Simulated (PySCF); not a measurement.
## Electronic structure of C3H4F (SMILES C=[C]CF) (doublet) in real space

```xyz
8

C     1.3726   -0.2389    0.4765
C     0.0888   -0.3548    0.4360
C    -1.1112    0.0938   -0.2402
F    -0.8420    1.0268   -1.2513
H     1.9816   -0.7894    1.1785
H     1.9383    0.4174   -0.1878
H    -1.6227   -0.7410   -0.7337
H    -1.7965    0.5956    0.4531
```

Geometry: GFN2-xTB.

All numbers below come from UKS B3LYP, pcH-1 on C F H, non-relativistic, mean-field spin-orbit, GIAO in PySCF 2.14.0, density-fitted response routines.

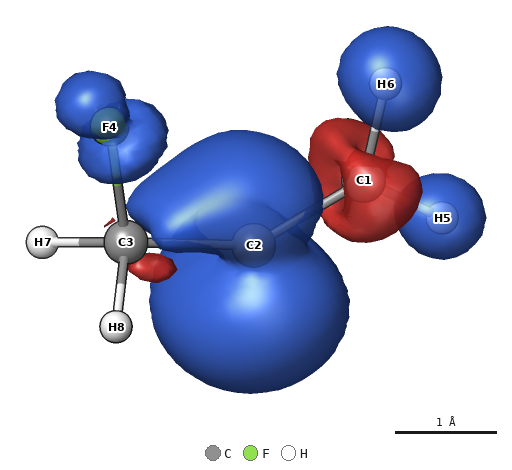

Figure 1. Isosurfaces of the spin density (α minus β) at +0.03 (blue) and −0.03 e/Å³ (red), seen at a tilt.

Which atoms carry the spin?

Answer. The unpaired spin (1 electron) lies mostly on C2 (about 0.7) and C3 (about 0.1), in electrons by Hirshfeld's partition.

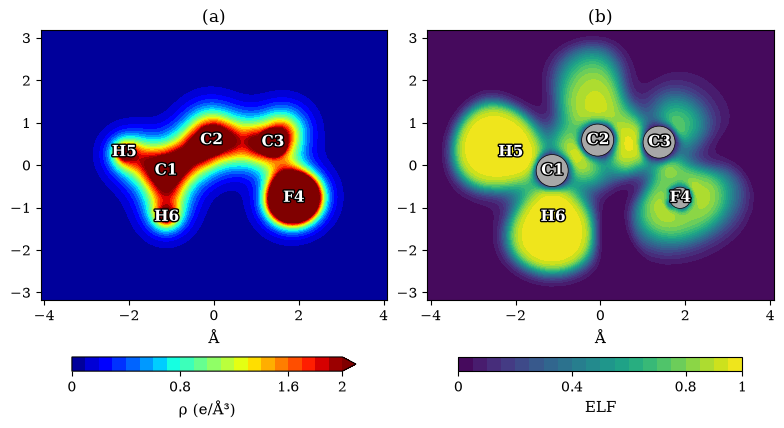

Figure 2. (a) electron density; (b) ELF on the plane of atoms C2, C1 and H5. Grey discs cover the atomic cores in the ELF map.

What do the fields say about this system?

Answer.
- Atoms in the plane: C, F and H.
- C–C (1.29 Å): ρ at the midpoint is about 2.4 e/Å³; the ELF peaks at about 0.90 between the atoms; a multiple bond.
- C–F (1.40 Å): ρ at the midpoint is about 1.9 e/Å³, with its minimum of 1.6 e/Å³ about 0.5 Å from C; the ELF peaks at about 0.80 between the atoms; a polar covalent bond.
- C–H (1.08 Å): ρ at the midpoint is about 2 e/Å³; the ELF climbs to about 1 towards the hydrogen, as it does in any bond to H: a covalent bond by its length.
- C–C (1.45 Å): the density is about 1.9 e/Å³ at the midpoint; the ELF peaks at about 0.95 between the atoms: a covalent bond.
- The ELF also peaks beside F4, away from the bonds: non-bonding electrons, paired or unpaired.

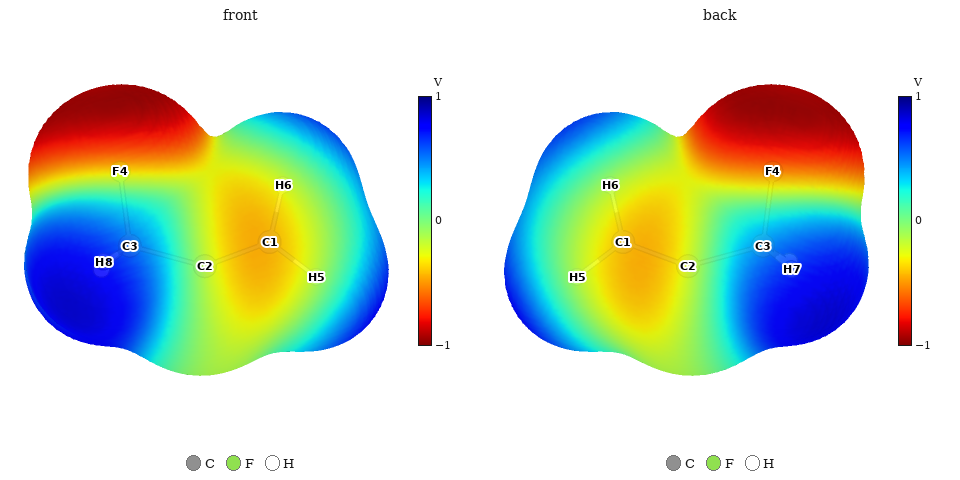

Figure 3. The molecular electrostatic potential painted on the density surface at 0.001 e/bohr³, seen from the front and from behind; the colour scale runs from red (negative) to blue (positive).

Which sites attract a positive test charge, and which a negative one?

Answer. A positive charge is drawn to the negative regions and a negative charge to the positive ones. The most negative region (about −1.0 V) lies over F4, the most positive (about +0.9 V) over H7 and H8.

Timing: the PySCF run behind this (8 atoms in its input) took 9.5 s of wall time on one thread of Arm Neoverse V2, with a peak memory of 0.47 GiB. The host was shared with other jobs.
